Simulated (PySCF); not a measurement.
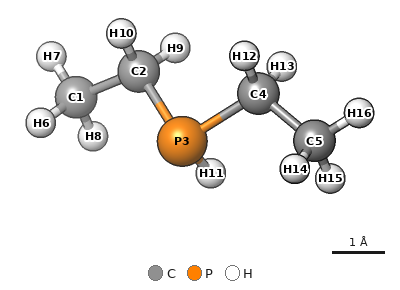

This is the input geometry for a relaxation of C₄H₁₁P. Style: ball-and-stick. Shown at a tilt.

The start comes from GFN2-xTB. Its atoms were then displaced at random by about 0.01 Å.

Theory: PySCF, PBE0-D3(BJ)/def2-SVP geometry optimisation, gas phase.

```xyz
16

C     2.7255    0.2088   -0.3975
C     1.3439   -0.4626   -0.3587
P     0.1286    0.4586    0.7262
C    -1.3639   -0.4519    0.2311
C    -2.6525    0.2363    0.7380
H     3.1141    0.3339    0.5980
H     3.4136   -0.3376   -1.0111
H     2.6275    1.2379   -0.8312
H     0.9334   -0.5492   -1.3447
H     1.4571   -1.4664    0.0709
H    -0.0502    1.5269   -0.1469
H    -1.3241   -1.4583    0.6697
H    -1.4615   -0.5423   -0.8636
H    -2.6325    0.3411    1.8387
H    -2.7378    1.2311    0.3248
H    -3.5400   -0.3086    0.4850
```

**Where does the relaxation end?**

The energy falls by 15.6 kJ/mol in 4 geometry steps. The largest move after the best rigid fit is that of H9, 0.065 Å. By element the largest moves are H 0.065 Å, C 0.060 Å, P 0.032 Å. Near-neighbour distances that change, for instance: P3–C4 1.817 → 1.863 Å, P3–H11 1.391 → 1.432 Å, C1–H7 1.072 → 1.101 Å, C1–H6 1.076 → 1.101 Å. Bond angles that change, for instance: C5–C4–H13 106.7° → 110.9°, H6–C1–H7 110.9° → 107.7°, C2–P3–C4 97.4° → 100.2°. Cost: 31 s on 1 thread of Arm Neoverse V1, with other jobs on the host.

The structure at the end:

```xyz
16

C     2.7255    0.2310   -0.3986
C     1.3706   -0.4613   -0.3651
P     0.1424    0.4342    0.7112
C    -1.4242   -0.4495    0.2273
C    -2.6699    0.2429    0.7609
H     3.1369    0.3579    0.6149
H     3.4548   -0.3472   -0.9865
H     2.6539    1.2321   -0.8530
H     0.9682   -0.5876   -1.3838
H     1.4739   -1.4739    0.0613
H    -0.0331    1.5720   -0.1411
H    -1.3471   -1.4669    0.6478
H    -1.4770   -0.5643   -0.8683
H    -2.6353    0.3435    1.8570
H    -2.7784    1.2552    0.3402
H    -3.5803   -0.3205    0.5045
```

The end point in the same view:

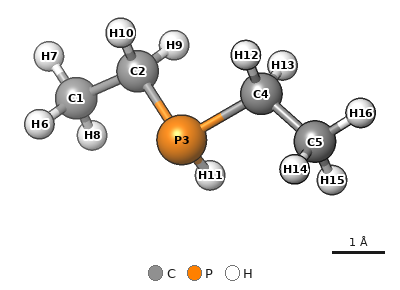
